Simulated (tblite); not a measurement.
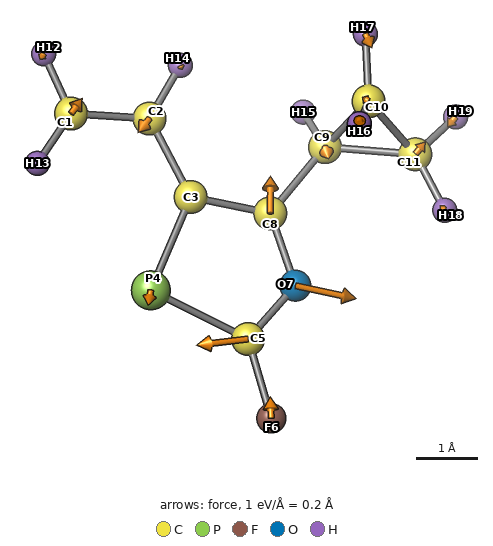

Starting geometry of C₈H₈FOP with the computed forces as orange arrows. Style: ball-and-stick. Shown at a tilt.

Method: GFN2-xTB geometry optimisation, gas phase in tblite 0.8.0. 

**What follows when this structure is relaxed?**

It isn't relaxed: the largest force vector, on O7, is 5.33 eV/Å. The final displacements have little in common with the starting forces (cosine between the two patterns 0.10). Over 156 geometry steps the energy falls by 1.141 eV. The largest move after the best rigid fit is that of H17, 1.27 Å. By element the largest moves are H 1.27 Å, C 0.73 Å, F 0.58 Å, O 0.57 Å, P 0.09 Å. Near-neighbour distances that change, for instance: P4–C5 1.804 → 1.705 Å, O7–C8 1.277 → 1.350 Å, C5–O7 1.266 → 1.332 Å, C8–C9 1.522 → 1.468 Å. Among the angles between lasting bonds that change: P4–C5–O7 106.5° → 118.1°, C5–O7–C8 120.5° → 110.5°, F6–C5–O7 123.4° → 113.5°. Groups turn about C8–C9 by about 55°.

Timing: the GFN2-xTB geometry optimisation behind this (19 atoms in its input) took 1.4 s of wall time on one thread of Arm Neoverse V1, with a peak memory of 0.18 GiB. The host was shared with other jobs, which can slow a run.
